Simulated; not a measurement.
# SnSe (rocksalt type): how the settings move a single-point run

Question: which choices in the input matter for SnSe (rocksalt type)?

Computed with an electronic-structure code (reference: DFT, PBEsol, all-electron LAPW, scalar-relativistic, unless a step's input says otherwise).

## Step 1: The starting structure

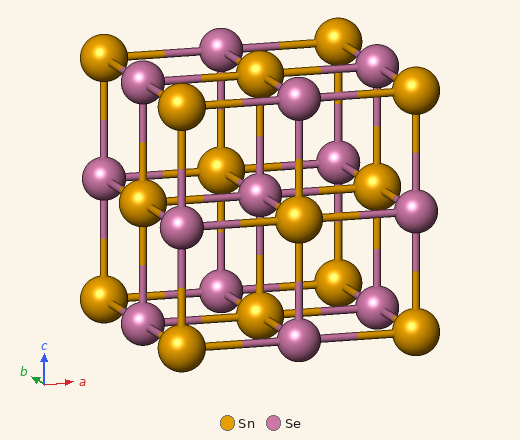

The starting structure, seen slightly off an axis (tin amber, selenium pink). Atoms on the faces are drawn again on the opposite ones. The cell drawn here is the conventional one.

As a file:

```
CELL_PARAMETERS angstrom
0.00000 2.97461 2.97461
2.97461 0.00000 2.97461
2.97461 2.97461 0.00000
ATOMIC_POSITIONS crystal
Sn 0.00000 0.00000 0.00000
Se 0.50000 0.50000 0.50000
```

## Step 2: The reference run

Contents of input.yaml:

```yaml
crystal:
  lattice:
    - [0.0, 2.9746072139, 2.9746072139]
    - [2.9746072139, 0.0, 2.9746072139]
    - [2.9746072139, 2.9746072139, 0.0]
  atoms:
    - { symbol: Sn, position: [0.0, 0.0, 0.0] }
    - { symbol: Se, position: [0.5, 0.5, 0.5] }
kpoints:
  mp_grid: { grid: [14, 14, 14] }
  band_path:
    path:
      - [0.0, 0.0, 0.0]
      - [0.5, 0.0, 0.5]
      - [0.625, 0.25, 0.625]
      - [0.375, 0.375, 0.75]
      - [0.0, 0.0, 0.0]
      - [0.5, 0.5, 0.5]
      - [0.5, 0.25, 0.75]
      - [0.5, 0.0, 0.5]
    npoints: 14
scf:
  occupations: { method: fermi_dirac, width: 0.08 }
hamiltonian:
  xc: pbesol
  pseudopotentials: { kind: all_electron, lapw: { basis_error: 0.001 } }
output:
  forces: true
  stress: true
  eigenvalues: true
  populations: true
  dos: { projected: true, de: 0.2, e_range: [-14, 8] }
```

Run with:

```
$ dft run input.yaml --threads 1 --pin off --max-ram 2048MiB --backend cpu --events-out ev --progress --plain --runs-dir out
```

The main lines of its log:

```text
[...]
Basis set: ecut = 196.3362560537926 eV, 331 PW (Γ), exchange–correlation at level 2
[...]
k-points: 104 of 2744
[...]
SCF iter   1: F=—  HF=-234096.857628 eV  |F-HF|=—  |Δ(HF+E_count)|=         —  Δρ=1.99e-2  dr2=4.57e-1  ethr=9.93e-4  ⟨swp⟩=2.2  Hψ=18360  notcnv=0
preconditioner: auto → none  [insulator: Δε(μ)=0.229 eV  Ē_g=18.163 eV  σ=0.080 eV  W_gap=0.61  n_scr=14 (ndim 8)  ℏωp=22.9 eV  f_vac=0.035  D(μ)=0.10/eV (n_scr^D=0)  ε∞_Penn≈2.6]
[...]
SCF iter   2: F=—  HF=-234096.721217 eV  |F-HF|=—  |Δ(HF+E_count)|=   1.36e-1  Δρ=4.98e-3  dr2=1.20e-2  ethr=2.59e-5  ⟨swp⟩=2.0  Hψ=15109  notcnv=0  defer=1
[...]
SCF iter   6: F=—  HF=-234096.704050 eV  |F-HF|=—  |Δ(HF+E_count)|=   2.11e-6  Δρ=1.12e-5  dr2=4.70e-8  ethr=1.22e-8  ⟨swp⟩=2.2  Hψ=8673  notcnv=0
SCF iter   7: F=-234096.704050 eV  HF=-234096.704050 eV  |F-HF|=7.57e-10  |Δ(HF+E_count)|=   2.65e-7  Δρ=3.55e-6  dr2=7.67e-9  ethr=1.02e-10  ⟨swp⟩=2.9  Hψ=8991  notcnv=0
[...]
SCF converged after 7 iterations
Free energy (F): -234096.704050 eV
[...]
E sigma→0 (E₀):  -234096.702455 eV
[...]
Fermi energy:    11.411464 eV
[...]
  P = ⅓ Tr σ = 0.0198 GPa (0.198 kbar)
[...]
```

Run time: 32 s. Hardware: 1 thread of Intel Xeon Platinum 8259CL at 2.50GHz (Skylake/Cascade Lake), shared host; peak memory 0.49 GiB.

## Step 3: Changing settings: occupations.method tetrahedron, width left out

input.yaml, as its differences from that of step 2:

```diff
@@ -22,3 +22,3 @@
 scf:
-  occupations: { method: fermi_dirac, width: 0.08 }
+  occupations: { method: tetrahedron }
 hamiltonian:
@@ -31,2 +31 @@
   populations: true
-  dos: { projected: true, de: 0.2, e_range: [-14, 8] }
```

Run with:

```
$ dft run input.yaml --threads 1 --pin off --max-ram 2048MiB --backend cpu --events-out ev --progress --plain --runs-dir out
```

Log:

```text
Warning: output.forces, output.stress, relax.cell or npt_langevin: where a Kohn–Sham band that disperses or a degenerate level is filled in part under the method tetrahedron, the forces or the stress that this run publishes need not agree with its energy (scf.occupations.method in the input reference, under Limitations); prefer a smearing scheme for the forces or the stress
Sn: projections on atomic orbitals take those of the free atom 1s2 2s2 2p6 3s2 3p6 3d10 4s2 4p6 4d10 5s2 5p2, of charge +0.00 (hamiltonian.pseudopotentials.projection_atoms)
Se: projections on atomic orbitals take those of the free atom 1s2 2s2 2p6 3s2 3p6 3d10 4s2 4p4, of charge +0.00 (hamiltonian.pseudopotentials.projection_atoms)
LAPW: plane waves up to 7.179 Å⁻¹, error target 1.0e-3 eV per atom; small_component_spin mean_spin; Se in spheres of 1.418 Å, 24 of its electrons in bands, Dirac shells []; Sn in spheres of 1.557 Å, 22 of its electrons in bands, Dirac shells []
Engine: dft
Pseudopotentials: kind: all_electron
Pseudopotential: Sn, LAPW, valence charge 22, Koelling and Harmon's equation, gaussian nucleus
Pseudopotential: Se, LAPW, valence charge 24, Koelling and Harmon's equation, gaussian nucleus
Functional definition: PBEsol
  exchange = pbesol_x
  correlation = pbesol_c
davidson cushion auto → on  (no smearing: the cushion is to keep the highest requested band from converging to the state above it; pin scf.eigensolver.cushion to override)
Crystal: 2 atoms, lattice volume = 52.640 Å³
Basis set: ecut = 196.3362560537926 eV, 331 PW (Γ), exchange–correlation at level 2
Bands: 28, of which v1, the nominal top of the filled ones, is band 23 counted from 1 (22 counted from 0)
Symmetry: 48 space group operations
Space group: Fm-3m (ITA 225), of the structure as read, at distance tolerance 3.7e-5 Å
k-points: 104 of 2744
Non-local potential: Sn, projectors of the file, none
Non-local potential: Se, projectors of the file, none
Initial density: superposition of atomic densities (chi_scale 0.1, normalization cell, long waves kept (reshape's long-wave potential 0.00 eV rms))
Initial wavefunctions: plane waves of lowest kinetic energy (no species holds an atomic orbital)
Functional: x = pbesol(κ = 0.804, μ = 0.12345679012345678), c = pbesol(β = 0.046)
iter 1 solved again at ethr=9.96e-4 eV; its pass at ethr=1.00e-1 eV (dr2=4.58e-1 eV) is discarded
SCF iter   1: F=—  HF=-234096.856832 eV  |F-HF|=—  |Δ(HF+E_count)|=         —  Δρ=2.00e-2  dr2=4.58e-1  ethr=9.96e-4  ⟨swp⟩=2.2  Hψ=18360  notcnv=0
preconditioner: auto → none  [insulator: Δε(μ)=0.229 eV  Ē_g=18.163 eV  n_scr=14 (ndim 8)  ℏωp=22.9 eV  f_vac=0.035  ε∞_Penn≈2.6]
iter 2 solved again at ethr=2.60e-5 eV; its pass at ethr=9.96e-4 eV (dr2=1.20e-2 eV) is discarded
SCF iter   2: F=—  HF=-234096.719941 eV  |F-HF|=—  |Δ(HF+E_count)|=   1.37e-1  Δρ=4.99e-3  dr2=1.20e-2  ethr=2.60e-5  ⟨swp⟩=2.4  Hψ=15672  notcnv=0  defer=3
SCF iter   3: F=—  HF=-234096.702827 eV  |F-HF|=—  |Δ(HF+E_count)|=   1.71e-2  Δρ=3.04e-3  dr2=6.63e-3  ethr=2.60e-5  ⟨swp⟩=3.0  Hψ=9491  notcnv=0
SCF iter   4: F=—  HF=-234096.702795 eV  |F-HF|=—  |Δ(HF+E_count)|=   3.13e-5  Δρ=7.87e-4  dr2=3.62e-4  ethr=1.44e-5  ⟨swp⟩=2.0  Hψ=9152  notcnv=0
SCF iter   5: F=—  HF=-234096.702767 eV  |F-HF|=—  |Δ(HF+E_count)|=   2.83e-5  Δρ=1.01e-4  dr2=5.54e-6  ethr=7.86e-7  ⟨swp⟩=2.7  Hψ=9264  notcnv=0
SCF iter   6: F=—  HF=-234096.702769 eV  |F-HF|=—  |Δ(HF+E_count)|=   2.11e-6  Δρ=1.15e-5  dr2=5.08e-8  ethr=1.20e-8  ⟨swp⟩=3.0  Hψ=9584  notcnv=0
SCF iter   7: F=-234096.702769 eV  HF=-234096.702769 eV  |F-HF|=1.08e-9  |Δ(HF+E_count)|=   2.40e-7  Δρ=3.62e-6  dr2=8.18e-9  ethr=1.10e-10  ⟨swp⟩=3.1  Hψ=10001  notcnv=0
SCF 1 converged in 7 iterations: F = -234096.702769 eV  dr2 = 8.18e-9
NSCF: frozen V_eff on 99 k-points
SCF converged after 7 iterations
Stability not checked: this state was not tested for a lower state beside it, because cold or Methfessel-Paxton smearing, or corrected tetrahedra, fill the levels in a way that the test cannot read (fill_not_monotonic; see scf.lower_state_search)
Free energy (F): -234096.702769 eV
Harris-Foulkes:  -234096.702769 eV  (|F-HF|=1.08e-9)
Internal energy: -234096.702769 eV  (E = F + TS)
E sigma→0 (E₀):  -234096.702769 eV
Fermi energy:    11.318968 eV
--- Per-component energies (eV) ---
  E_band       = -2302.359209
  E_kinetic    = 244332.888829
  E_xc         = -6771.958293
  E_electrostatic = -471657.633304  (all electrons and nuclei)
  E_smearing   = -0.000000  (= −TS)
  E_closure    = 0.000000  (closes the sum)
  E_atoms      = -234087.764721  (free atoms, spherical and without spin; not in F)
  Σ components = -234096.702769   (vs F -234096.702769, Δ=0.00e0)
  Basis errors (estimates in eV, not in F): energy 3.3e-4 per atom: plane waves 3.2e-4 (1.8e-4 summed), levels above the bands 0.0e0, relativity 1.2e-8, radial functions 1.3e-5, core shells 1.3e-9; eigenvalues (radial functions only) 3.2e-6; not estimated: angular momenta, meshes, grids; target (lapw.basis_error) 1.0e-3; muffin-tin radii Se 1.418 Å, Sn 1.557 Å
--- Forces (eV/Å), atoms counted from 1 ---
  atom   1  Sn    -0.00000000     0.00000000    -0.00000000
  atom   2  Se     0.00000000    -0.00000000    -0.00000000
  max |Σ_I F_I| component: 7.59e-30 eV/Å
--- Stress (GPa, compression-positive) ---
        0.061363       0.000000       0.000000
        0.000000       0.061363       0.000000
        0.000000       0.000000       0.061363
  P = ⅓ Tr σ = 0.0614 GPa (0.614 kbar)
--- Band table (eV; the first three rows and the last of 104) ---
  k-point 0: bands = ["-196.4528", "-136.1173", "-136.1173", "-136.1173", "-118.1050", "-73.9405", "-73.9405", "-73.9405", "-36.5504", "-36.5504", "-36.5485", "-36.5485", "-36.5485", "-10.2602", "-10.2602", "-10.2590", "-10.2590", "-10.2590", "-2.8782", "6.2524", "8.9637", "8.9637", "8.9637", "15.6662", "15.6662", "15.6662", "17.0126", "17.0126"]
  k-point 1: bands = ["-196.4528", "-136.1173", "-136.1173", "-136.1173", "-118.1050", "-73.9405", "-73.9405", "-73.9405", "-36.5504", "-36.5504", "-36.5485", "-36.5485", "-36.5485", "-10.2605", "-10.2605", "-10.2589", "-10.2584", "-10.2584", "-2.8393", "6.0076", "8.9698", "8.9698", "9.1633", "15.2863", "15.3580", "15.3580", "17.0068", "17.1513"]
  k-point 2: bands = ["-196.4528", "-136.1173", "-136.1173", "-136.1173", "-118.1050", "-73.9405", "-73.9405", "-73.9405", "-36.5504", "-36.5504", "-36.5485", "-36.5485", "-36.5485", "-10.2618", "-10.2618", "-10.2585", "-10.2563", "-10.2563", "-2.7259", "5.4368", "8.9897", "8.9897", "9.5983", "14.5372", "14.7078", "14.7078", "16.9958", "17.5061"]
  k-point 103: bands = ["-196.4528", "-136.1173", "-136.1173", "-136.1173", "-118.1050", "-73.9405", "-73.9405", "-73.9405", "-36.5504", "-36.5503", "-36.5485", "-36.5484", "-36.5483", "-10.2852", "-10.2586", "-10.2560", "-10.2496", "-10.2381", "-1.5164", "4.2403", "6.1019", "6.5125", "10.1963", "13.0191", "15.6558", "16.3569", "18.0294", "19.1696"]
--- Löwdin populations: 2 sites ---
  site symbol       q [e]
     0     Sn     49.7143
     1     Se     34.2298
  spilling = 0.000665 (of n_electrons = 84.000000)
```

It took 30 s on 1 thread of Intel Xeon Platinum 8259CL at 2.50GHz (Skylake/Cascade Lake), shared host; peak memory 0.49 GiB.

Changing the smearing leaves the energy as it was (-0.2 meV/atom).

## Step 4: Comparison

| run | ending | energy change | pressure (GPa) | gap (eV) | force (eV/Å) | cycles | time |
| --- | --- | --- | --- | --- | --- | --- | --- |
| reference | converged | 0 | 0.0 | 0.15 | 0.00 | 7 | 32 s |
| 1: occupations.method tetrahedron, width left out | converged | -0.2 meV/atom (σ→0) | 0.1 | 0.15 | 0.00 | 7 | 30 s |

Times don't compare one to one where runs were asked for different outputs or read a saved state (see the inputs); cycles may leave out searches for a lower state.

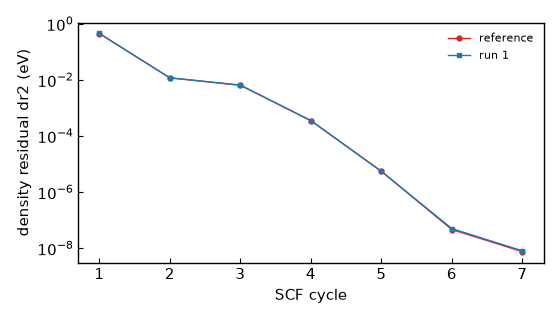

Residual by cycle in the longest SCF loop of each run; runs are numbered as in the table.

**Reading.** Changing the smearing leaves the energy as it was (-0.2 meV/atom).
